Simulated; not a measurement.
# Which axis? Three views of Au₂S

Au₂S (space group Imm2, No. 44), a = 4.026 Å, b = 6.790 Å and c = 4.706 Å. This is the relaxed structure, by PBE.

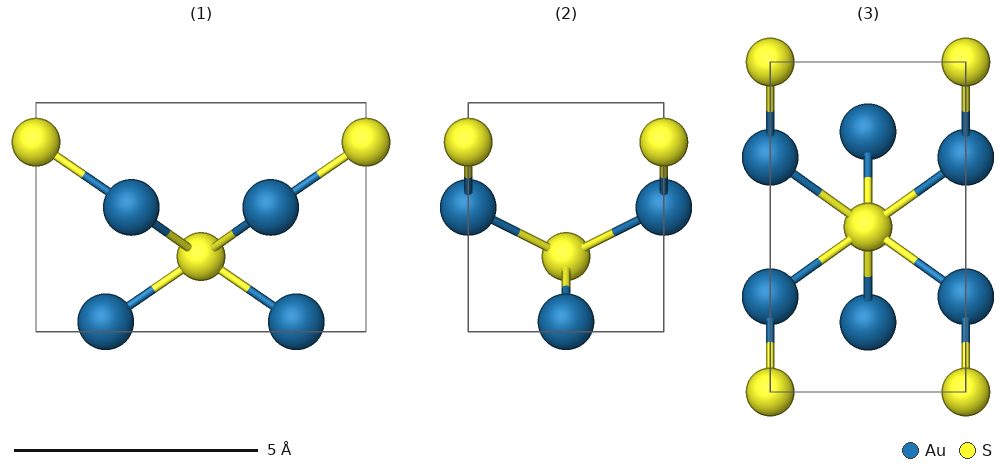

## Read from the plot

1. Panel (1) looks down which axis?
2. Panel (2) looks down which axis?
3. Panel (3) looks down which axis?

## Answers

1. Down a: its outline is spanned by b and c (6.79 by 4.71 Å), which the scale bar confirms.
2. Down b: its outline is spanned by a and c (4.03 by 4.71 Å), which the scale bar confirms.
3. Down c: its outline is spanned by a and b (4.03 by 6.79 Å), which the scale bar confirms.

Atoms that lie behind one another merge in such a view: the 11 balls drawn show at 7 places down a, 6 places down b and 11 places down c.

The structure was constructed for the calculation and doesn't come from an experiment.

Run time: 1.9 min on 4 threads of Arm Neoverse V1, shared host (cell relaxation, PBE, Au2S, 3 atoms, k-mesh 12×12×12, cutoff 420 eV).
